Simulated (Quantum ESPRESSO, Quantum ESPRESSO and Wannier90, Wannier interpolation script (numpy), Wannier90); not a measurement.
**2H PtSe2 monolayer: spin Hall conductivity from Wannier functions**

Aim: the intrinsic spin Hall conductivity of 2H PtSe2 monolayer and its change with filling.

Main program and level: Quantum ESPRESSO and Wannier90; PBE, plane waves, spinors with spin–orbit coupling; Wannier interpolation.

### 1. Starting point

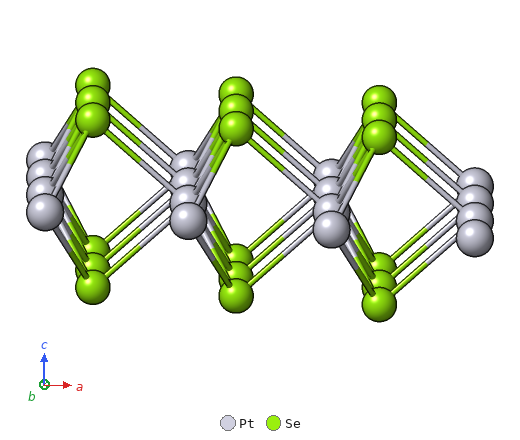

The starting structure, seen nearly edge on (platinum light grey, selenium green). 3×3×1 cells are drawn. Bonds to atoms that aren't drawn are left out. Some periodic images of atoms are drawn too.

The cell holds 3 atoms: 1 Pt and 2 Se. Cell: a = 3.261 Å, b = 3.261 Å, c = 16.320 Å, α = 90.0°, β = 90.0°, γ = 120.0°. own sheet built from covalent radii, 13 A of vacuum; start for a relaxation. Vacuum lies along c.

 

### 2. Coarse relaxation

The built sheet is only a guess, so atoms and in-plane cell are relaxed first, cheaply: no spin–orbit coupling and a coarse mesh. The height of the cell is held.

File relax.in:

```
&control
  calculation = 'vc-relax', prefix = 'w', outdir = './tmp', pseudo_dir = './pseudo', forc_conv_thr = 2e-03, etot_conv_thr = 1e-5, nstep = 45
/
&system
  ibrav = 0, nat = 3, ntyp = 2
  ecutwfc = 77
  occupations = 'smearing', smearing = 'fd', degauss = 0.003675
/
&electrons
  conv_thr = 1e-09, mixing_beta = 0.4, electron_maxstep = 100
/
&ions
/
&cell
  cell_dofree = '2Dxy', press_conv_thr = 2.0
/
CELL_PARAMETERS angstrom
 3.2614400000 0.0000000000 0.0000000000
 -1.6307200000 2.8244900000 0.0000000000
 0.0000000000 0.0000000000 16.3200000000
ATOMIC_SPECIES
 Pt 1.0 Pt.upf
 Se 1.0 Se.upf
ATOMIC_POSITIONS crystal
 Pt 0.0000000000 0.0000000000 0.5000000000
 Se 0.3333333300 0.6666666700 0.6015829700
 Se 0.3333333300 0.6666666700 0.3984170300
K_POINTS automatic
 6 6 1 0 0 0
```

Launch:

```bash
$ OMP_NUM_THREADS=1 mpirun -n 4 pw.x -nk 4 -in relax.in > relax.out
```

Log:

```text
[excerpt: banner, timings and solver notes left out]
Program PWSCF v.7.5 starts
     bravais-lattice index     =            0
     lattice parameter (alat)  =       6.1632  a.u.
     unit-cell volume          =    1014.5330 (a.u.)^3
     number of atoms/cell      =            3
     number of atomic types    =            2
     number of electrons       =        50.00
     number of Kohn-Sham states=           30
[...]
Called by electrons:
     Called by c_bands:
     Called by *egterg:
     Called by h_psi:
                                        0.00s GPU  (     824 calls)
     General routines
     Parallel routines
=------------------------------------------------------------------------------=
   JOB DONE.
=------------------------------------------------------------------------------=
=------------------------------------------------------------------------------=
   JOB DONE.
=------------------------------------------------------------------------------=
[key lines of the parts left out:]
!    total energy              =    -746.10589689 Ry
the Fermi energy is     1.9161 ev
convergence has been achieved in  12 iterations
```

The job ended after 1.9 min (4 MPI ranks of Arm Neoverse V2, shared host; 7.7 min of CPU time).

Over 10 geometries the lattice constant goes from 3.261 to 3.432 Å and the thickness between the outer atoms from 3.32 to 3.20 Å; the total force ends at 0.0031 eV/Å.

### 3. Relaxation

A finer mesh and a tighter force limit carry the relaxation on; a new start also renews the basis for the changed cell.

File relax.in:

```
&control
  calculation = 'vc-relax', prefix = 'w', outdir = './tmp', pseudo_dir = './pseudo', forc_conv_thr = 4e-04, etot_conv_thr = 1e-5, nstep = 45
/
&system
  ibrav = 0, nat = 3, ntyp = 2
  ecutwfc = 77
  occupations = 'smearing', smearing = 'fd', degauss = 0.003675
/
&electrons
  conv_thr = 1e-09, mixing_beta = 0.4, electron_maxstep = 100
/
&ions
/
&cell
  cell_dofree = '2Dxy', press_conv_thr = 0.5
/
CELL_PARAMETERS angstrom
 3.4324116882 0.0000000000 0.0000000000
 -1.7162058441 2.9725557182 0.0000000000
 0.0000000000 0.0000000000 16.3200000000
ATOMIC_SPECIES
 Pt 1.0 Pt.upf
 Se 1.0 Se.upf
ATOMIC_POSITIONS crystal
 Pt 0.0000000000 -0.0000000000 0.5000000000
 Se 0.3333333333 0.6666666667 0.5979873276
 Se 0.3333333333 0.6666666667 0.4020126724
K_POINTS automatic
 8 8 1 0 0 0
```

Log:

```text
[excerpt: banner, timings and solver notes left out]
[banner, memory and clock lines left out]
     bravais-lattice index     =            0
     lattice parameter (alat)  =       6.4863  a.u.
     unit-cell volume          =    1123.6890 (a.u.)^3
     number of atoms/cell      =            3
     number of atomic types    =            2
     number of electrons       =        50.00
     number of Kohn-Sham states=           30
[...]
total   stress  (Ry/bohr**3)                   (kbar)     P=        4.49
   0.00005588   0.00000000   0.00000000            8.22        0.00        0.00
  -0.00000000   0.00005588   0.00000000           -0.00        8.22        0.00
  -0.00000000   0.00000000  -0.00002023           -0.00        0.00       -2.98
     XML data file, charge density, pseudopotentials, collected wavefunctions
                                        0.00s GPU  (    1180 calls)
                                        0.00s GPU  (    1180 calls)
[key lines of the parts left out:]
!    total energy              =    -746.11153380 Ry
the Fermi energy is     1.5851 ev
convergence has been achieved in  13 iterations
```

Elapsed: 3 min, on 4 MPI ranks.

Over 10 geometries the lattice constant goes from 3.432 to 3.545 Å and the thickness between the outer atoms from 3.20 to 3.05 Å; the total force ends at 0.001 eV/Å.

### 4. The state with spin–orbit coupling

Without spin–orbit coupling the spin Hall conductivity of a non-magnetic crystal vanishes, so the run uses two-component states. It also sets the energy scale for the windows of the Wannier step.

File scf.in:

```
&control
  calculation = 'scf', prefix = 'w', outdir = './tmp', pseudo_dir = './pseudo'
/
&system
  ibrav = 0, nat = 3, ntyp = 2
  ecutwfc = 73
  occupations = 'smearing', smearing = 'fd', degauss = 0.003675
  nbnd = 59
  noncolin = .true., lspinorb = .true.
/
&electrons
  conv_thr = 1e-09, mixing_beta = 0.7, mixing_mode = 'TF', electron_maxstep = 100
/
CELL_PARAMETERS angstrom
 3.54544095 0.00000000 0.00000000
 -1.77272047 3.07044193 0.00000000
 0.00000000 0.00000000 16.32000000
ATOMIC_SPECIES
 Pt 1.0 Pt.upf
 Se 1.0 Se.upf
ATOMIC_POSITIONS crystal
 Pt -0.00000000 -0.00000000 0.50000000
 Se 0.33333333 0.66666667 0.59342497
 Se 0.33333333 0.66666667 0.40657503
K_POINTS automatic
 7 7 1 0 0 0
```

Launch:

```bash
$ OMP_NUM_THREADS=1 mpirun -n 4 pw.x -nk 4 -in scf.in > scf.out
```

Log:

```text
[excerpt: banner, timings and solver notes left out]
[banner, memory and clock lines left out]
     bravais-lattice index     =            0
     lattice parameter (alat)  =       6.6999  a.u.
     unit-cell volume          =    1198.9136 (a.u.)^3
     number of atoms/cell      =            3
     number of atomic types    =            2
     number of electrons       =        50.00
     number of Kohn-Sham states=           59
     kinetic-energy cutoff     =      73.0000  Ry
     charge density cutoff     =     292.0000  Ry
     scf convergence threshold =      1.0E-09
     mixing beta               =       0.7000
     number of iterations used =            8  TF        mixing
     Exchange-correlation= PBE
                           (   1   4   3   4   0   0   0)
     Non magnetic calculation with spin-orbit
     celldm(1)=   6.699912  celldm(2)=   0.000000  celldm(3)=   0.000000
     celldm(4)=   0.000000  celldm(5)=   0.000000  celldm(6)=   0.000000
     crystal axes: (cart. coord. in units of alat)
               a(1) = (   1.000000   0.000000   0.000000 )
               a(2) = (  -0.500000   0.866025   0.000000 )
               a(3) = (   0.000000   0.000000   4.603095 )
     reciprocal axes: (cart. coord. in units 2 pi/alat)
               b(1) = (  1.000000  0.577350 -0.000000 )
               b(2) = (  0.000000  1.154701  0.000000 )
               b(3) = (  0.000000 -0.000000  0.217245 )
     PseudoPot. # 1 for Pt read from file:
     ./pseudo/Pt.upf
     Pseudo is Norm-conserving + core correction, Zval = 18.0
     Generated using ONCVPSP code by D. R. Hamann
     PseudoPot. # 2 for Se read from file:
     ./pseudo/Se.upf
     Pseudo is Norm-conserving + core correction, Zval = 16.0
     Generated using ONCVPSP code by D. R. Hamann
     atomic species   valence    mass     pseudopotential
     Pt               18.00     1.00000     Pt( 1.00)
     Se               16.00     1.00000     Se( 1.00)
     12 Sym. Ops. (no inversion) found
   Cartesian axes
     site n.     atom                  positions (alat units)
         1        Pt     tau(   1) = (   0.0000000   0.0000000   2.3015473  )
         2        Se     tau(   2) = (  -0.0000000   0.5773503   2.7315913  )
         3        Se     tau(   3) = (  -0.0000000   0.5773503   1.8715033  )
     number of k points=     8  Fermi-Dirac smearing, width (Ry)=  0.0037
                       cart. coord. in units 2pi/alat
        k(    1) = (   0.0000000   0.0000000   0.0000000), wk =   0.0204082
[... cut ...]
   -47.4941 -47.4921 -47.4879 -47.4850 -47.4785 -47.4783 -47.4473 -47.4352
   -46.6029 -46.6028 -46.6019 -46.6012 -46.5936 -46.5933 -46.5914 -46.5913
   -46.5907 -46.5896 -46.5871 -46.5856 -12.9546 -12.9411 -11.7814 -11.7776
    -4.4961  -4.4460  -4.0816  -3.9747  -3.5300  -3.5030  -3.1990  -3.1290
    -2.6194  -2.5494  -1.7438  -1.5878  -0.2234  -0.1991   0.8483   0.9348
     1.0989   1.2640   1.2823   1.5091   2.6463   2.8112   6.3330   6.3417
     6.7357   6.7753   7.0031
          k = 0.1429 0.4124 0.0000 ( 12629 PWs)   bands (ev):
   -97.2963 -97.2963 -62.5901 -62.5900 -47.7865 -47.7826 -47.5756 -47.5527
   -47.4939 -47.4920 -47.4912 -47.4860 -47.4773 -47.4763 -47.4591 -47.4333
   -46.6026 -46.6022 -46.6021 -46.6006 -46.5940 -46.5937 -46.5925 -46.5912
   -46.5902 -46.5894 -46.5872 -46.5846 -12.4514 -12.4152 -11.5458 -11.5361
    -4.8013  -4.7826  -4.2124  -4.0486  -3.7212  -3.5906  -3.3028  -3.1572
    -2.3652  -2.3031  -2.0765  -1.6318  -1.0019  -0.9369  -0.1965  -0.1506
     0.5999   0.8921   1.8201   1.9536   2.8120   2.9278   5.7050   5.7684
     7.4991   7.5154   7.9964
          k = 0.1429 0.5774 0.0000 ( 12647 PWs)   bands (ev):
   -97.2962 -97.2962 -62.5906 -62.5904 -47.7891 -47.7843 -47.5778 -47.5473
   -47.4943 -47.4934 -47.4928 -47.4872 -47.4764 -47.4752 -47.4639 -47.4327
   -46.6027 -46.6024 -46.6021 -46.6006 -46.5942 -46.5939 -46.5930 -46.5911
   -46.5901 -46.5895 -46.5870 -46.5841 -12.1958 -12.1460 -11.4312 -11.4185
    -5.0426  -5.0053  -4.4672  -4.3141  -3.7825  -3.6215  -3.1662  -3.0547
    -2.0357  -2.0118  -1.8735  -1.7610  -1.3824  -1.2036  -0.8851  -0.5655
     0.2838   0.8477   2.3081   2.3587   2.8045   2.8339   4.9470   5.0606
     7.7639   7.9792   8.5527
          k = 0.2857 0.4949 0.0000 ( 12665 PWs)   bands (ev):
   -97.2962 -97.2962 -62.5908 -62.5905 -47.7907 -47.7838 -47.5830 -47.5362
   -47.4948 -47.4946 -47.4931 -47.4846 -47.4776 -47.4756 -47.4747 -47.4283
   -46.6030 -46.6027 -46.6021 -46.6001 -46.5945 -46.5941 -46.5936 -46.5909
   -46.5901 -46.5891 -46.5879 -46.5837 -12.1518 -12.0787 -11.4018 -11.3832
    -4.7828  -4.7307  -4.5565  -4.5297  -3.6196  -3.3894  -3.0651  -2.9137
    -2.6531  -2.6344  -2.1094  -1.8120  -1.4246  -1.2194  -1.1048  -0.8175
     0.5208   1.1863   1.8856   2.0045   2.7512   2.8795   5.6731   5.7908
     6.7376   7.1155   8.9796
     the Fermi energy is     1.6537 ev
!    total energy              =    -746.46611756 Ry
     estimated scf accuracy    <          4.3E-10 Ry
     smearing contrib. (-TS)   =      -0.00114751 Ry
     internal energy E=F+TS    =    -746.46497005 Ry
     The total energy is F=E-TS. E is the sum of the following terms:
     one-electron contribution =   -2507.72595438 Ry
     hartree contribution      =    1248.37276239 Ry
     xc contribution           =    -144.40502331 Ry
     ewald contribution        =     657.29324526 Ry
     convergence has been achieved in  18 iterations
     XML data file, charge density, pseudopotentials, collected wavefunctions
                                        0.00s GPU  (     238 calls)
                                        0.00s GPU  (     238 calls)
```

Elapsed: 96 s, on 4 MPI ranks.

Numbers from this step:

```
Fermi energy : 1.654 eV
```

The run, held to time reversal, converged; its Fermi energy lies at 1.65 eV on this program's zero.

### 5. States along a path

A path that lies mostly off the mesh serves as the test of the interpolation.

File bands.in:

```
&control
  calculation = 'bands', prefix = 'w', outdir = './tmp', pseudo_dir = './pseudo', verbosity = 'low'
/
&system
  ibrav = 0, nat = 3, ntyp = 2
  ecutwfc = 73
  occupations = 'smearing', smearing = 'fd', degauss = 0.003675
  nbnd = 59
  noncolin = .true., lspinorb = .true.
/
&electrons
  conv_thr = 1e-09, mixing_beta = 0.7, mixing_mode = 'TF', electron_maxstep = 100, diago_full_acc = .true.
/
CELL_PARAMETERS angstrom
 3.54544095 0.00000000 0.00000000
 -1.77272047 3.07044193 0.00000000
 0.00000000 0.00000000 16.32000000
ATOMIC_SPECIES
 Pt 1.0 Pt.upf
 Se 1.0 Se.upf
ATOMIC_POSITIONS crystal
 Pt -0.00000000 -0.00000000 0.50000000
 Se 0.33333333 0.66666667 0.59342497
 Se 0.33333333 0.66666667 0.40657503
K_POINTS crystal_b
4
 0.00000000 0.00000000 0.00000000 10
 0.50000000 -0.00000000 0.00000000 10
 0.33333333 0.33333333 0.00000000 10
 0.00000000 0.00000000 0.00000000 10
```

Launch:

```bash
$ OMP_NUM_THREADS=1 mpirun -n 4 pw.x -nk 4 -in bands.in > bands.out
```

Log:

```text
[excerpt: banner, timings and solver notes left out]
[banner, memory and clock lines left out]
     bravais-lattice index     =            0
     lattice parameter (alat)  =       6.6999  a.u.
     unit-cell volume          =    1198.9136 (a.u.)^3
     number of atoms/cell      =            3
     number of atomic types    =            2
     number of electrons       =        50.00
     number of Kohn-Sham states=           59
     kinetic-energy cutoff     =      73.0000  Ry
     charge density cutoff     =     292.0000  Ry
     Exchange-correlation= PBE
[...]
-47.4952 -47.4952 -47.4853 -47.4853 -47.4772 -47.4772 -47.4359 -47.4359
   -46.6031 -46.6031 -46.6018 -46.6018 -46.5937 -46.5937 -46.5913 -46.5913
   -46.5884 -46.5884 -46.5878 -46.5878 -13.5096 -13.5096 -12.0522 -12.0522
    -4.9668  -4.9668  -3.7240  -3.7240  -3.1033  -3.1033  -2.9710  -2.9710
    -2.3812  -2.3812  -1.0270  -1.0270  -0.3147  -0.3147   2.0963   2.0963
     2.3721   2.3721   2.5128   2.5128   2.6428   2.6428   4.4778   4.4778
     5.9087   5.9087   6.0619
     XML data file, pseudopotentials, collected wavefunctions
                                        0.00s GPU  (     432 calls)
                                        0.00s GPU  (     432 calls)
```

Run time: 3.4 min. Hardware: 4 MPI ranks; 13 min of CPU time.

### 6. Non-self-consistent run

This interface needs every point of a uniform mesh, without symmetry, and many empty states for the outer window.

File nscf.in:

```
&control
  calculation = 'nscf', prefix = 'w', outdir = './tmp', pseudo_dir = './pseudo', verbosity = 'low'
/
&system
  ibrav = 0, nat = 3, ntyp = 2
  ecutwfc = 73
  occupations = 'smearing', smearing = 'fd', degauss = 0.003675
  nbnd = 122
  noncolin = .true., lspinorb = .true.
  nosym = .true., noinv = .true.
/
&electrons
  conv_thr = 1e-09, mixing_beta = 0.7, mixing_mode = 'TF', electron_maxstep = 100, diago_full_acc = .true.
/
CELL_PARAMETERS angstrom
 3.54544095 0.00000000 0.00000000
 -1.77272047 3.07044193 0.00000000
 0.00000000 0.00000000 16.32000000
ATOMIC_SPECIES
 Pt 1.0 Pt.upf
 Se 1.0 Se.upf
ATOMIC_POSITIONS crystal
 Pt -0.00000000 -0.00000000 0.50000000
 Se 0.33333333 0.66666667 0.59342497
 Se 0.33333333 0.66666667 0.40657503
K_POINTS crystal
25
 0.0000000000 0.0000000000 0.0000000000 0.04000000
 0.0000000000 0.2000000000 0.0000000000 0.04000000
 0.0000000000 0.4000000000 0.0000000000 0.04000000
 ... (the rest of the uniform mesh)
```

Launch:

```bash
$ OMP_NUM_THREADS=1 mpirun -n 4 pw.x -nk 4 -in nscf.in > nscf.out
```

Log:

```text
[excerpt: banner, timings and solver notes left out]
[banner, memory and clock lines left out]
     bravais-lattice index     =            0
     lattice parameter (alat)  =       6.6999  a.u.
     unit-cell volume          =    1198.9136 (a.u.)^3
     number of atoms/cell      =            3
     number of atomic types    =            2
     number of electrons       =        50.00
     number of Kohn-Sham states=          122
     kinetic-energy cutoff     =      73.0000  Ry
     charge density cutoff     =     292.0000  Ry
[...]
15.5562  15.5581  15.6311  15.6379  15.8833  15.8966  16.1793  16.1810
    16.7289  16.8017  17.5771  17.7465  17.8522  17.8946  18.3091  18.3147
    18.6186  18.6629  18.9643  19.0211  19.0880  19.1346  19.5826  19.6222
    20.7905  20.7956  21.1677  21.3055  21.4069  21.4261  21.6355  21.6496
    21.6849  21.7134
     the Fermi energy is     1.5810 ev
     (compare with:     1.6537 eV, computed in scf)
     XML data file, pseudopotentials, collected wavefunctions
                                        0.00s GPU  (     500 calls)
                                        0.00s GPU  (     500 calls)
```

The job ended after 8.9 min (4 MPI ranks; 36 min of CPU time).

### 7. Overlaps, projections and spin matrices

Overlaps between neighbouring points give spreads and the position operator; the spin matrices serve the spin current.

File pw2wan.in:

```
&inputpp
  outdir = './tmp', prefix = 'w', seedname = 'w'
  write_mmn = .true., write_amn = .true., write_spn = .true., spn_formatted = .true.
/
```

Launch:

```bash
$ OMP_NUM_THREADS=1 mpirun -n 4 pw2wannier90.x -in pw2wan.in > pw2wannier90.out
```

Log:

```text
[excerpt: banner, timings and solver notes left out]
[banner, memory and clock lines left out]
     Reading nscf_save data
     ./tmp/w.save/
     IMPORTANT: XC functional enforced from input :
     Exchange-correlation= PBE
                           (   1   4   3   4   0   0   0)
     Any further DFT definition will be discarded
     Please, verify this is what you really want
     Reading collected, re-writing distributed wavefunctions
      Spin CASE ( non-collinear )
  Wannier mode is: standalone
  -----------------
  *** Reading nnkp
  -----------------
[...]
0.000000    0.000000    2.301547  2  1  1    1.000000
[... cut ...]
  *** Compute  A projections
  Number of local k points =       25
  AMN calculated
  ---------------
  *** Compute  M
  ---------------
  Number of local k points =       25
  MMN calculated
  ------------------
  *** Compute  Spin
  ------------------
  Number of local k points =       25
  SPIN calculated
  *** Orbital terms are not computed
  *** SHC terms are not computed
  ----------------
  *** Write bands
  ----------------
  *** Plot info is not printed
  *** Parity info is not printed
  ------------
  *** Stop pp
  ------------
     Internal routines:
     Internal routines:
```

The job ended after 46 s (4 MPI ranks).

(Continued in part 2 of 2.)

[Logs and program files are shortened in this print: banners, set-up blocks, solver, clock and traceback lines can be left out without a mark of their own.]

[Logs are printed without paths, hosts, clocks, repeated set-up lines and the standing remarks that a program may print on its own settings, such as how far it seeks lower states.]

[Hosts, paths, dates, database ids (printed as entryN), source tags and the programs' standing remarks are cut or masked in the printed files.]

[Where a cell is said to come from a database of computed structures, the database is the Materials Project.]

[Lattice constants of own cells that a recipe calls measured were typed without a cited source.]
